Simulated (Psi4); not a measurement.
**UPBE/cc-pCVQZ (density fitting, sweep point 7) run of CH4FSi (SMILES [CH2][SiH2]F)**

What is the vertical ionisation energy of CH4FSi at UPBE/cc-pCVQZ (density fitting, sweep point 7)? 

The calculation is run with Psi4 1.11.

## Step 1: The system as given

CH4FSi: 7 atoms, total charge 0, spin state doublet. SMILES: `[CH2][SiH2]F`. Geometry: relaxed at PBE0-D4/def2-TZVP. This is one conformer, not always the lowest.

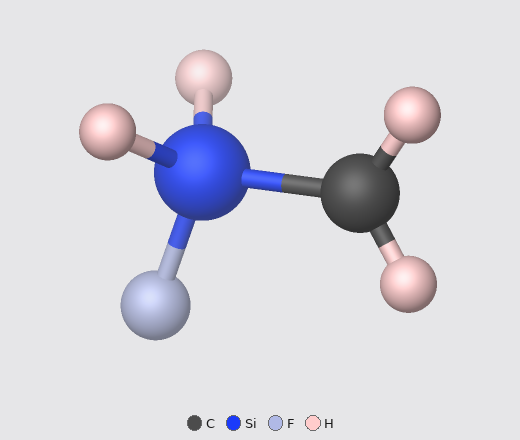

The structure, seen from a chosen angle (carbon dark grey, silicon blue, fluorine light blue, hydrogen pink).

## Step 2: A single-point energy at UPBE/cc-pCVQZ (density fitting, sweep point 7)

File job.inp:

```
memory 1.6 GB

molecule geom {
  0 2
  C     -1.64765221     0.53120201    -1.16369335
  Si     1.11229280    -0.29725392     0.74171750
  F      1.23323527    -3.30607586     1.04029423
  H     -2.90261933    -0.88061237    -1.96248058
  H     -2.14672888     2.47686403    -1.58340152
  H      0.96357135     0.81371607     3.31703627
  H      3.50355224     0.53384763    -0.47564407
  units au
  symmetry c1
}

set {
  basis cc-pCVQZ
  reference uks
  puream true
  scf_type df
  dft_radial_points 99
  dft_spherical_points 590
  maxiter 100
}

e_tot, wfn = energy("pbe", return_wfn=True)
print_variables()
```

On the command line:

```
$ psi4 job.inp job.out -n 1
```

job.out:

```text
[...]
  Running in c1 symmetry.
[...]
  Nuclear repulsion =  107.849747826140572
[...]
  Multiplicity = 2
[...]
  Nalpha       = 17
  Nbeta        = 16
[...]
    Number of basis functions: 397
[...]
   @DF-UKS iter   1:  -429.30801250385650   -2.51076e-01   2.13930e-03 DIIS/ADIIS
[...]
   @DF-UKS iter   9:  -429.62835170197997   -8.14721e-08   2.83452e-07 DIIS
[...]
   @S^2 Observed:                7.534988041E-01
[...]
    Orbital Energies [Eh]
    ---------------------
    Alpha Occupied:
       1A    -65.421081     2A    -24.242901     3A     -9.910430
       4A     -5.073019     5A     -3.485274     6A     -3.481870
       7A     -3.481528     8A     -1.081653     9A     -0.635505
      10A     -0.490578    11A     -0.409242    12A     -0.389329
      13A     -0.387871    14A     -0.374246    15A     -0.310356
      16A     -0.306078    17A     -0.216852
    Alpha Virtual:
      18A     -0.026762    19A      0.004889    20A      0.037317
      21A      0.044022    22A      0.065914    23A      0.074165
      24A      0.085142    25A      0.135410    26A      0.138051
[...]
  @DF-UKS Final Energy:  -429.62835170197997
   => Energetics <=
    Nuclear Repulsion Energy =            107.8497478261405718
    One-Electron Energy =                -808.8282917346921295
    Two-Electron Energy =                 309.3573038804996145
    DFT Exchange-Correlation Energy =     -38.0071116739281010
    Empirical Dispersion Energy =           0.0000000000000000
    VV10 Nonlocal Energy =                  0.0000000000000000
    Total Energy =                       -429.6283517019799660
  UHF NO Occupations:
  HONO-2 :   15  A 1.9997654
  HONO-1 :   16  A 1.9988591
[...]
 Multipole Moments:
 ------------------------------------------------------------------------------------
     Multipole            Electronic (a.u.)      Nuclear  (a.u.)        Total (a.u.)
 ------------------------------------------------------------------------------------
 L = 1.  Multiply by 2.5417464519 to convert [e a0] to [Debye]
 Dipole X            :          1.4558936           -1.7037847           -0.2478910
 Dipole Y            :         -4.0575308            4.5750282            0.5174974
 Dipole Z            :          1.2696929           -1.4740758           -0.2043829
 Magnitude           :                                                    0.6091190
[...]
```

It took 66 s on 1 thread of AMD EPYC 9B45 (Zen 5), shared host; peak memory 1.4 GiB.

## Step 3: The singlet cation at the same level

File calc.dat:

```
memory 1.6 GB

molecule {
  1 1
  C     -1.64765221     0.53120201    -1.16369335
  Si     1.11229280    -0.29725392     0.74171750
  F      1.23323527    -3.30607586     1.04029423
  H     -2.90261933    -0.88061237    -1.96248058
  H     -2.14672888     2.47686403    -1.58340152
  H      0.96357135     0.81371607     3.31703627
  H      3.50355224     0.53384763    -0.47564407
  units au
  symmetry c1
}

set basis cc-pCVQZ
set reference rks
set puream true
set scf_type df
set dft_radial_points 99
set dft_spherical_points 590

e_tot = energy('pbe')
```

On the command line:

```
$ psi4 calc.dat calc.out -n 1
```

calc.out:

```text
[...]
  Running in c1 symmetry.
[...]
  Nuclear repulsion =  107.849747826140572
[...]
  Multiplicity = 1
[...]
  Nalpha       = 16
  Nbeta        = 16
[...]
    Number of basis functions: 397
[...]
   @DF-RKS iter   1:  -429.15875219697000   -1.01816e-01   1.50734e-03 DIIS/ADIIS
[...]
   @DF-RKS iter   9:  -429.27921303864235   -2.94952e-07   3.04225e-07 DIIS
[...]
    Orbital Energies [Eh]
    ---------------------
    Doubly Occupied:
       1A    -65.670104     2A    -24.453108     3A    -10.249223
       4A     -5.323124     5A     -3.733997     6A     -3.732785
       7A     -3.732102     8A     -1.288935     9A     -0.916656
      10A     -0.731721    11A     -0.676563    12A     -0.624225
      13A     -0.605098    14A     -0.603800    15A     -0.552920
      16A     -0.537350
[...]
  @DF-RKS Final Energy:  -429.27921303864235
   => Energetics <=
    Nuclear Repulsion Energy =            107.8497478261405718
    One-Electron Energy =                -800.6041976926837833
    Two-Electron Energy =                 301.1468957714538419
    DFT Exchange-Correlation Energy =     -37.6716589435530480
    Empirical Dispersion Energy =           0.0000000000000000
    VV10 Nonlocal Energy =                  0.0000000000000000
    Total Energy =                       -429.2792130386423537
[...]
 Multipole Moments:
 ------------------------------------------------------------------------------------
     Multipole            Electronic (a.u.)      Nuclear  (a.u.)        Total (a.u.)
 ------------------------------------------------------------------------------------
 L = 1.  Multiply by 2.5417464519 to convert [e a0] to [Debye]
 Dipole X            :          0.7060899           -1.7037847           -0.9976948
 Dipole Y            :         -2.7748077            4.5750282            1.8002205
 Dipole Z            :          0.6714025           -1.4740758           -0.8026734
 Magnitude           :                                                    2.2091794
[...]
```

Wall time 38 s (1 thread of AMD EPYC 9B45 (Zen 5), shared host); peak memory 1.4 GiB.

## Step 4: Summary of results

At UPBE/cc-pCVQZ (density fitting, sweep point 7):

| quantity | value |
| --- | --- |
| doublet CH4FSi: total energy | -429.62835 Eh |
| doublet CH4FSi: dipole moment | 1.55 D |
| doublet CH4FSi: HOMO energy (highest over α and β) | -5.90 eV |
| doublet CH4FSi: LUMO energy (lowest over α and β) | -3.82 eV |
| doublet CH4FSi: ⟨S²⟩ | 0.753 |
| singlet cation: total energy | -429.27921 Eh |
| singlet cation: HOMO energy | -14.62 eV |
| singlet cation: LUMO energy | -12.87 eV |
| singlet cation: HOMO–LUMO gap | 1.75 eV |
| vertical ionisation energy (to the singlet cation) | 9.501 eV |

**Reading.** Removing an electron at fixed nuclei costs 9.50 eV (219 kcal/mol). Only the singlet of the ionised species was computed; a triplet could lie lower.
